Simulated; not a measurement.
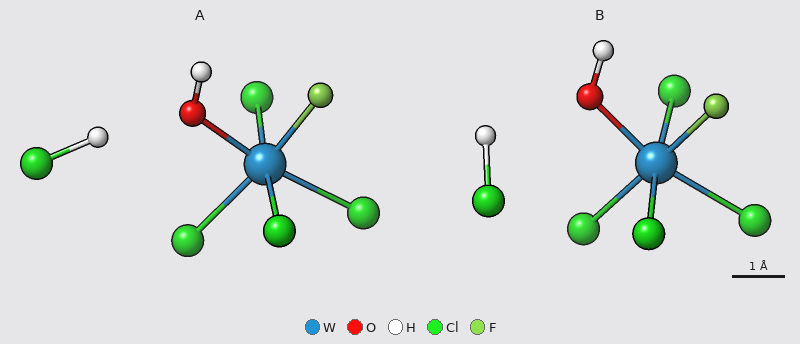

Two geometries of WH₂OCl₅F, drawn at one scale. One is the start of a relaxation, the other its converged end. The picture is a ball-and-stick view, seen at a tilt.

These are results of RKS PBE/def2-SVP, not measurements. (no spin polarisation; force threshold 0.03 eV/Å; at most 50 steps)

### Which of the two is the end point?

Structure A is the relaxed one. The run was meant to prepare an end point of a later path (reaction) calculation, from a guessed geometry; whether the relaxed structure still is that end point isn't judged here. After 24 accepted moves (27 points after the start) the energy has fallen by 8.69 kcal/mol. Largest force component: 1.1 eV/Å at the start, 0.023 eV/Å at the end. The line search rejected the trial steps at points 9, 15, 18 of the run, counted from 0. The forces were under the threshold at step 21 (counted from 0), but the run went on from there. A Cl atom moves most after the best rigid fit: 1.41 Å. Largest moves by element: Cl 1.41 Å, H 0.65 Å, O 0.42 Å, F 0.32 Å, W 0.17 Å. Some distances before and after: Cl–W 2.356 → 2.328 Å, Cl–H 1.334 → 1.311 Å, Cl–W 2.304 → 2.327 Å, Cl–W 2.324 → 2.313 Å. Among the angles between lasting bonds that change: O–W–Cl 97.0° → 90.7°, Cl–W–F 178.7° → 173.3°, O–W–Cl 166.0° → 171.2°.

Limits of the set-up: the start holds two separate molecules, 2.2 Å apart at their closest, whose relative position is a soft coordinate and is computed without a dispersion correction.

Time and hardware: a run of the PBE/def2-SVP relaxation behind this (10 atoms in its input) took 97 s on 4 threads of Arm Neoverse V2, with a peak memory of 0.28 GiB. The command was `dft run input.yaml --threads 4 --pin off --max-ram 5120MiB --backend cpu --events-out ev --progress --plain --runs-dir out`. The host was shared, and the program was a development build.
